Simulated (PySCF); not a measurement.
## Electronic structure of AgAlF₃ (charge +1) in real space

Input file:

```
{"job": {"kind": "sp", "xc": "PBE0", "basis": "def2-TZVP", "d3": "d3bj", "grid": 2}, "charge": 1, "multiplicity": 1}
F     -0.836549    -1.335449    -0.061918
Al     0.138049     0.059756    -0.073282
F      1.737195    -0.251700    -0.083011
F     -0.713590     1.448347    -0.072465
Ag    -2.133444    -3.149872    -0.132250
```

Run with:

```sh
OMP_NUM_THREADS=1 python redox_run.py task.json out
```

Geometry: PBE0-D3(BJ)/def2-SVP; core potentials replace the inner electrons of Ag.

All numbers below come from DFT single point, gas phase, functional PBE0 in PySCF.

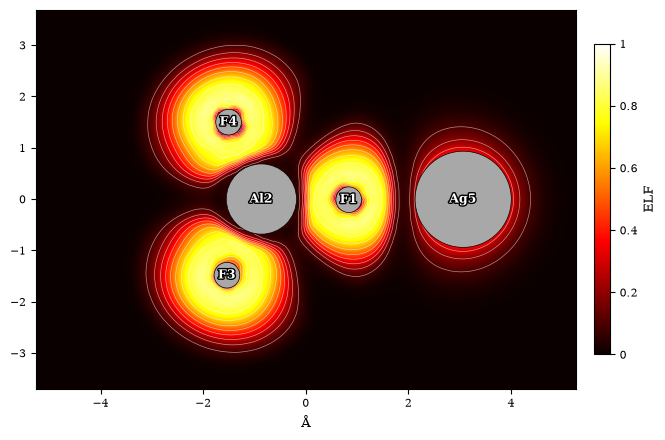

Figure 1. Electron localisation function on the molecular plane. Grey discs cover the atomic cores.

### Read the bonding off the picture.

The plane passes through F, Al and Ag nuclei. Al–F (1.63 Å): the ELF peaks at about 0.85 in the valence shell of F, 0.5 Å from its nucleus, and is about 0.35 at the midpoint. Ag–F (2.23 Å): the ELF is about 0.05 at the midpoint. Al–F (1.70 Å): the ELF peaks at about 0.85 in the valence shell of F, 0.5 Å from its nucleus, and is about 0.35 at the midpoint. The ELF also peaks beside F3 and F4, away from the bonds: lone-pair regions.

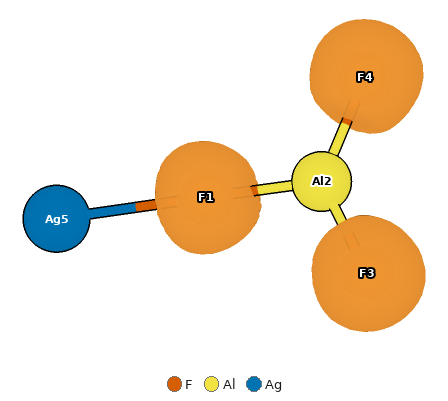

Figure 2. Isosurface of the electron localisation function at 0.75 (orange), seen at a tilt. Core shells and regions of very low density are left out.

### Where are the electrons localised?

At this value the surface marks out three regions wrapped around F (the valence shell of each).

Timing: the PySCF run behind this (5 atoms in its input) needed 8.5 s (wall time) on one thread of Arm Neoverse V2, with a peak memory of 0.59 GiB. The host was shared, so the time is rough.
